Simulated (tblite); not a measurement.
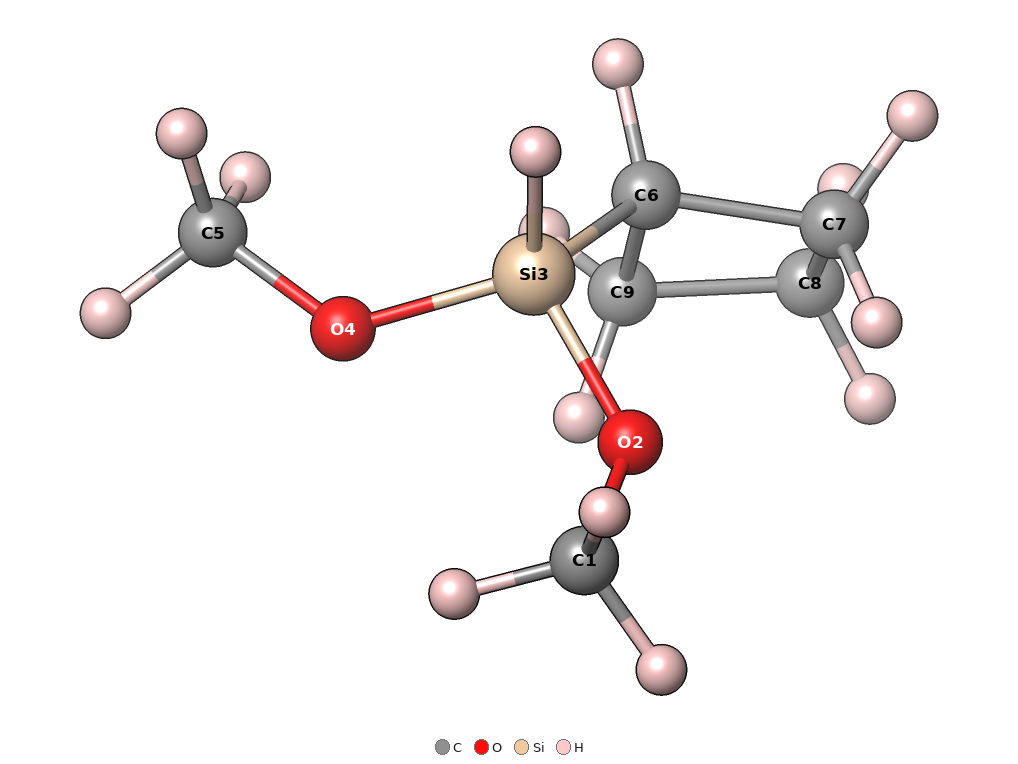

Atoms fade into the background with distance from the viewer. The computed structure is the end point of a GFN2-xTB optimisation. A GFN2-xTB frequency run at this geometry shows a minimum.

> What is the conformation of the ring C6–C7–C8–C9?

It is puckered (butterfly). The Cremer–Pople amplitude Q is 0.17 Å.

> Give the torsion angles round the ring, beginning with the bond from its second to its third atom.

−12°, 12°, −12°, 12°.

Timing: the GFN2-xTB harmonic vibrations run behind this (23 atoms in its input) took 1.2 s on one thread of Arm Neoverse V1, with a peak memory of 0.18 GiB. The host was shared with other jobs.
